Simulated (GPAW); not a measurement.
CoCl₂: property calculation

The run: property calculation of CoCl₂, multiplicity 4, SMILES [Cl][Co][Cl]. Method and program: BLYP (no datasets)/plane waves, UKS, scalar-relativistic datasets (GPAW 26.7.0).

The geometry comes from this level: GFN2-xTB.

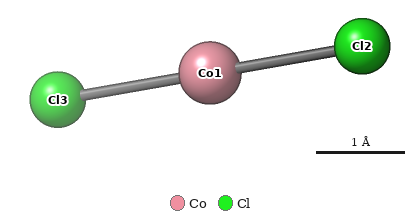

**Figure 1.** The structure (ball-and-stick view, seen at a tilt; atoms are numbered from 1 in the order of the input). Sticks mark near contacts. Bond lengths as drawn: Cl–Co 1.95 Å.

## The input (run_sp.py)
```python
import numpy as np
from ase.io import read
from ase.units import Debye
from gpaw import GPAW, PW

# Geometry
molecule = read('run.xyz')
molecule.center(vacuum=4.5)
molecule.set_initial_magnetic_moments([3.0, 0.0, 0.0])

# Ground state
calc = GPAW(mode=PW(450),
            xc='BLYP',
            occupations={'name': 'fermi-dirac', 'width': 0.02, 'fixmagmom': True},
            maxiter=77,
            symmetry='off',
            txt='-')
molecule.calc = calc

energy = molecule.get_potential_energy()
print(f'Energy = {energy:.5f} eV')
forces = molecule.get_forces()
print('Forces (eV/Ang)')
for symbol, f in zip(molecule.symbols, forces):
    print(f'{symbol:2} {f[0]:9.4f} {f[1]:9.4f} {f[2]:9.4f}')
dipole = molecule.get_dipole_moment() / Debye
print(f'Dipole = {np.linalg.norm(dipole):.3f} D')
```

## File run.xyz
```
3

Co     0.000170     0.000100     0.000230
Cl    -0.014970    -0.018740     1.947170
Cl     0.014790     0.018640    -1.947410
```

Machine: 1 thread of Arm Neoverse V1, 24 GiB of memory available, shared host.

Launched with:
```bash
python run_sp.py
```

## Log
```
__  _  _
 | _ |_)|_||  |
 |__||  | ||/\| - 26.7.0

units:  Angstrom and eV
cores:  1
OpenMP: False

Versions:
  Python: 3.12.14
  ASE:    3.29.0
  Numpy:  2.5.5
  Scipy:  1.18.1
  Libxc:  7.0.0

        _gpaw.cpython-312-aarch64-linux-gnu.so

Input parameters:
  mode=PW(ecut=450.00000000000006),
  maxiter=77,
  occupations=Occupations(name='fermi-dirac', width=0.02, fixmagmom=True),
  symmetry=Symmetry(point_group=False, time_reversal=False),
  xc=XC(name='BLYP')
FileNotFoundError: Could not find required PAW dataset file "Co.BLYP".

You need to set the GPAW_SETUP_PATH environment variable to point to
the directories where PAW dataset and basis files are stored.  See
```

## Outcome

```csv
quantity,value
outcome,refused by the program
```

Some settings of this run were drawn to be unusual or wrong (xc set to BLYP (no datasets) (from LDA (PW92))). The program refused the input.

Run time: the GPAW run behind this (3 atoms in its input) lasted 0.7 s of wall time on one thread of Arm Neoverse V1. The machine was shared, so the time is rough.
